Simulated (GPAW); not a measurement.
# Electron bands of BAs

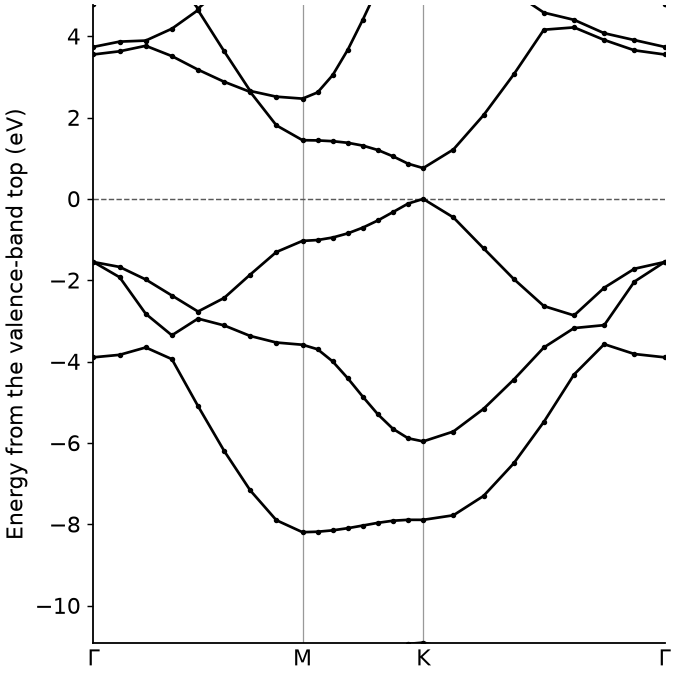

A single layer of BAs with a hexagonal cell, flat; a = 3.391 Å in the plane. These bands were computed with PBE in GPAW (a plane-wave cutoff of 600 eV). Dots are the computed points. Zero is the top of the valence band.

Both band edges lie at K on this path. The smallest gap on the path, 0.76 eV, is a vertical one to within 0.01 eV. The uppermost set of filled bands, three in number, spans 8.2 eV on these lines. PBE as a rule gives too small a gap, so the measured one is probably larger. The run leaves out spin–orbit coupling, which splits some of these bands by up to a few tenths of an eV.

Wall times in the study that this comes from, which may hold more runs than are used here (GPAW, PBE, BAs, 2 atoms, cutoff 600 eV), all on 8 MPI ranks of Intel Xeon 6975P-C (Granite Rapids), shared host:

| run | k-mesh | wall time |
| --- | --- | --- |
| SCF | 12×12×1 | 5.6 s |
| bands | – | 4.8 s |

Each time is that of one step. Some steps read the files of earlier runs, which need not all be listed here.
